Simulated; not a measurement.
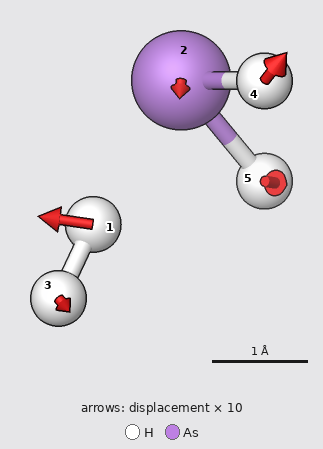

This is a constrained relaxation of AsH₄ (multiplicity 2). The starting structure is drawn; red arrows show the displacements, magnified 10 times. The two geometries are superimposed by the best rigid fit.

A ball-and-stick model, seen from a free direction.

The reaction that was planned forms H1–H3 and breaks H1–As2 (atoms numbered from 1 in input order).

All numbers below come from UKS PBE0-D4/def2-SVP.

The input:
```yaml
crystal:
  periodic: [false, false, false]
  atoms:
    - {symbol: H, position_ang: [-0.291000, -0.854200, -0.519200]}
    - {symbol: As, position_ang: [0.444000, 0.978000, -0.354400]}
    - {symbol: H, position_ang: [-0.667800, -1.750900, -0.502200]}
    - {symbol: H, position_ang: [-0.710800, 1.213700, 0.576400]}
    - {symbol: H, position_ang: [1.225600, 0.413300, 0.799300]}
basis:
  gaussian: {orbitals: def2-SVP}
magnetization: {spin_polarized: true, initial_magnetization: 1}
hamiltonian: {xc: pbe0, dispersion: d4}
relax: {f_tol: 0.08, max_steps: 120, escape_saddle: false, constraints: [{distance: [0, 2]}, {distance: [0, 1]}]}
```

Launched with:
```bash
dft run in.yaml --threads 2 --pin off --events-out ev --progress --plain --max-ram 4352MiB
```

> Atoms of which element are displaced furthest, and by how much?

Hydrogen: up to 0.060 Å, against 0.023 Å for arsenic.

> What did the optimiser do to the structure, and how much energy did it gain?

H1 moves most after the best rigid fit: 0.060 Å. By element the largest moves are H 0.060 Å, As 0.023 Å. Near-neighbour distances that change, for instance: As2–H4 1.502 → 1.528 Å. The energy falls by 0.020 eV in 2 geometry steps. Largest force component left free by the constraints: 0.49 eV/Å at the start, 0.019 eV/Å at the end.

Timing: the PBE0-D4/def2-SVP run behind this (5 atoms in its input) took 3.4 s of wall time on 2 threads (processor not recorded). The program was a development build.
